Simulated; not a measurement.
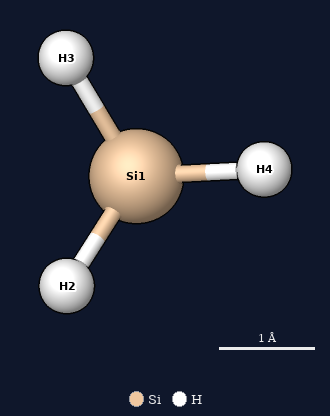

Figure 1. The input geometry (ball-and-stick view, seen on its broad side; atoms are numbered from 1 in the order of the input).

**Run report: SiH3, geometry relaxation**

SiH3, multiplicity 2, computed with r2SCAN/def2-SVP, UKS.

Figures and captions count atoms from 1; the log counts them from 0 in places.

### Input file
```yaml
basis:
  gaussian:
    orbitals: def2-SVP
crystal:
  periodic: [false, false, false]
  atoms:
    - symbol: Si
      position_ang: [1.335180, -0.652340, 0.569590]
    - symbol: H
      position_ang: [1.110650, -0.304370, 1.998260]
    - symbol: H
      position_ang: [2.282060, 0.336720, -0.011600]
    - symbol: H
      position_ang: [1.964060, -1.999380, 0.506460]
total_charge: 0
magnetization:
  spin_polarized: true
  initial_magnetization: 1
hamiltonian:
  xc: {name: r2SCAN}
relax: {}
```

Run as:
```bash
dft run in.yaml --threads 1 --pin off --max-ram 3480MiB --events-out events.jsonl --progress --plain --runs-dir runs
```

### Log
```
The last accepted step is kept in runs//last_step.txt (removed where the run ends without a failure and the disk answers)
Functional definition: r2SCAN
  name "r2SCAN"
  parameter k0 = 0.174
  parameter k1 = 0.065
  parameter a1 = 4.9479
  exchange = r2scan_x(k0 = k0, k1 = k1, a1 = a1)
  correlation = r2scan_c
370 factors; their error is unknown
mean field evaluation 1: about -7920.9756 eV, gradient 6.7e0 eV
mean field evaluation 2: about -7921.3178 eV, gradient 3.0e0 eV
mean field evaluation 4: about -7921.4024 eV, gradient 1.3e-1 eV
mean field evaluation 8: about -7921.3685 eV, gradient 1.6e-2 eV
mean field -7921.36850230 eV, -291.1049231632 hartree, gradient 3.4e-5 eV, S^2 0.753866; 0 other end points of the search recorded, 0 dependent functions left out
the calculation of the forces begins
reference -7921.36851066 eV, -291.1049234703 hartree; 9, 8 occupied and 24, 25 virtual orbitals, 370 factors
relax step   1: F+E_penalty+E_count = -7921.36850230 eV  Δ(F+E_penalty+E_count) = +0.000e0 eV  max|allowed force component| = 2.851e-1 eV/Å  Δτ_max = 0.0000 Å  (24 SCF iters, accepted)
these checks for a lower state are left out or cut short: starts, cluster_reference, orbital_swaps, neighbouring_geometries, increment
370 factors; their error is unknown
mean field evaluation 16: about -7921.4079 eV, gradient 1.5e0 eV
mean field -7921.39001587 eV, -291.1057137721 hartree, gradient 1.3e-5 eV, S^2 0.754632; 0 other end points of the search recorded, 0 dependent functions left out
the calculation of the forces begins
reference -7921.39002438 eV, -291.1057140849 hartree; 9, 8 occupied and 24, 25 virtual orbitals, 370 factors
relax step   2: F+E_penalty+E_count = -7921.39001587 eV  Δ(F+E_penalty+E_count) = -2.151e-2 eV  max|allowed force component| = 9.252e-2 eV/Å  Δτ_max = 0.0690 Å  (28 SCF iters, accepted)
these checks for a lower state are left out or cut short: starts, cluster_reference, orbital_swaps, neighbouring_geometries, increment
370 factors; their error is unknown
mean field -7921.39115228 eV, -291.1057555346 hartree, gradient 2.4e-5 eV, S^2 0.754502; 0 other end points of the search recorded, 0 dependent functions left out
the calculation of the forces begins
reference -7921.39116077 eV, -291.1057558464 hartree; 9, 8 occupied and 24, 25 virtual orbitals, 370 factors
relax step   3: F+E_penalty+E_count = -7921.39115228 eV  Δ(F+E_penalty+E_count) = -1.136e-3 eV  max|allowed force component| = 1.770e-2 eV/Å  Δτ_max = 0.0094 Å  (29 SCF iters, accepted)
these checks for a lower state are left out or cut short: starts, cluster_reference, orbital_swaps, neighbouring_geometries, increment
370 factors; their error is unknown
mean field evaluation 32: about -7921.3912 eV, gradient 1.5e-5 eV
mean field -7921.39118025 eV, -291.1057565623 hartree, gradient 8.4e-5 eV, S^2 0.754513; 0 other end points of the search recorded, 0 dependent functions left out
the calculation of the forces begins
reference -7921.39118873 eV, -291.1057568741 hartree; 9, 8 occupied and 24, 25 virtual orbitals, 370 factors
relax step   4: F+E_penalty+E_count = -7921.39118025 eV  Δ(F+E_penalty+E_count) = -2.797e-5 eV  max|allowed force component| = 4.589e-3 eV/Å  Δτ_max = 0.0010 Å  (21 SCF iters, accepted)
```

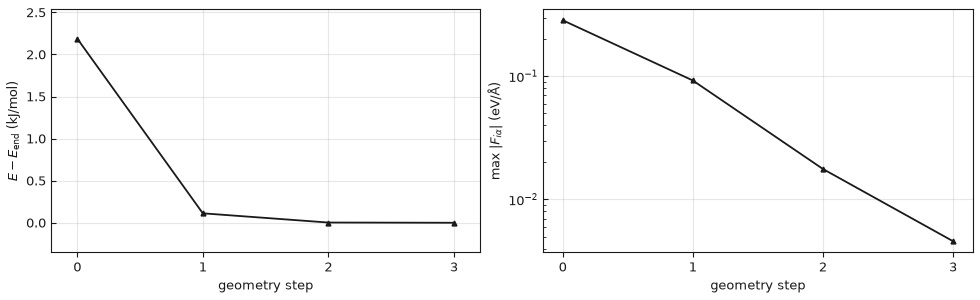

Figure 2. Progress of the relaxation, step by step (the first geometry is step 0 here and step 1 in the log).

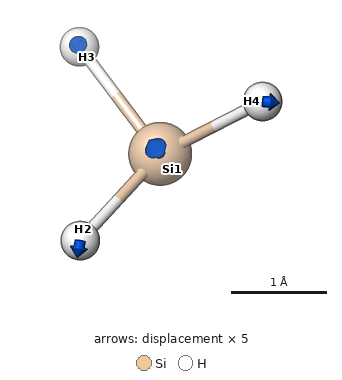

Figure 3. The starting structure with the displacements as blue arrows, magnified 5 times (ball-and-stick view, seen at a tilt). The two geometries are laid on each other by the best rigid fit. After 3 geometry steps the energy has fallen by 2.19 kJ/mol. Largest force component: 0.29 eV/Å at the start, 0.0046 eV/Å at the end. The atom that moves furthest after the best rigid fit is Si1 (0.061 Å). By element the largest moves are Si 0.061 Å, H 0.038 Å. Distances before and after: Si1–H2 1.487 → 1.492 Å. Among the angles that change: H2–Si1–H3 108.4° → 111.7°. (Atoms are counted from 1 in the order of the input.)

```
370 factors; their error is unknown
mean field -7921.39118025 eV, -291.1057565623 hartree, gradient 8.4e-5 eV, S^2 0.754513; 1 other end points of the search recorded, 0 dependent functions left out
the calculation of the forces begins
reference -7921.39118873 eV, -291.1057568741 hartree; 9, 8 occupied and 24, 25 virtual orbitals, 370 factors
Total energy: -7921.39118873 eV, -291.1057568741 hartree
Atom 0 at     1.387681    -0.652729     0.600067 Å, force    -0.004589     0.000041    -0.002659 eV/Å
Atom 1 at     1.077285    -0.296289     2.015530 Å, force     0.000009     0.000805     0.003517 eV/Å
Atom 2 at     2.276302     0.359899    -0.041696 Å, force     0.002641     0.002249    -0.001002 eV/Å
Atom 3 at     1.950682    -2.030251     0.488808 Å, force     0.001939    -0.003095     0.000144 eV/Å
Dipole moment:    -0.007529     0.000057    -0.004372 e Å
```

### Trajectory as extended XYZ (Å, eV, eV/Å), 4 frames, from step=1 to step=4
```
4
Properties=species:S:1:pos:R:3:forces:R:3 step=1 energy=-7921.36850
Si    1.3352   -0.6523    0.5696    0.2851  -0.0086   0.1633
H     1.1106   -0.3044    1.9983   -0.1930   0.0512   0.1166
H     2.2821    0.3367   -0.0116   -0.0210   0.1453  -0.1785
H     1.9641   -1.9994    0.5065   -0.0711  -0.1879  -0.1014
4
Properties=species:S:1:pos:R:3:forces:R:3 step=2 energy=-7921.39002
Si    1.3949   -0.6527    0.6043    0.0034  -0.0020   0.0013
H     1.0708   -0.2942    2.0212    0.0448  -0.0235  -0.0794
H     2.2769    0.3659   -0.0482   -0.0345  -0.0670   0.0566
H     1.9494   -2.0384    0.4855   -0.0137   0.0925   0.0215
4
Properties=species:S:1:pos:R:3:forces:R:3 step=3 energy=-7921.39115
Si    1.3868   -0.6527    0.5996    0.0145  -0.0010   0.0081
H     1.0771   -0.2960    2.0165    0.0038  -0.0043  -0.0174
H     2.2769    0.3606   -0.0421   -0.0109  -0.0124   0.0078
H     1.9511   -2.0312    0.4888   -0.0073   0.0177   0.0014
4
Properties=species:S:1:pos:R:3:forces:R:3 step=4 energy=-7921.39118
Si    1.3877   -0.6527    0.6001   -0.0046   0.0000  -0.0027
H     1.0773   -0.2963    2.0155    0.0000   0.0008   0.0035
H     2.2763    0.3599   -0.0417    0.0026   0.0022  -0.0010
H     1.9507   -2.0303    0.4888    0.0019  -0.0031   0.0001
```

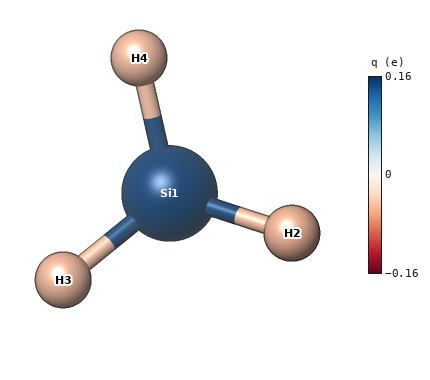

Figure 4. Mulliken charges, as the colour of each atom (ball-and-stick view, seen on its broad side; atoms are numbered from 1 in the order of the input). By element: Si +0.15 and H −0.05 e.

### Results in brief

```csv
quantity,value
outcome,converged
total energy,−291.105757 hartree
basis functions,33
largest force,0.005 eV/Å
⟨S²⟩,0.755
SCF solution under orbital rotations,stable
dipole moment,0.04 D
hardware,"1 thread of AMD EPYC (Zen 4), 64 GiB of memory available, shared host"
wall time,3.9 s
peak memory,0.12 GiB
```
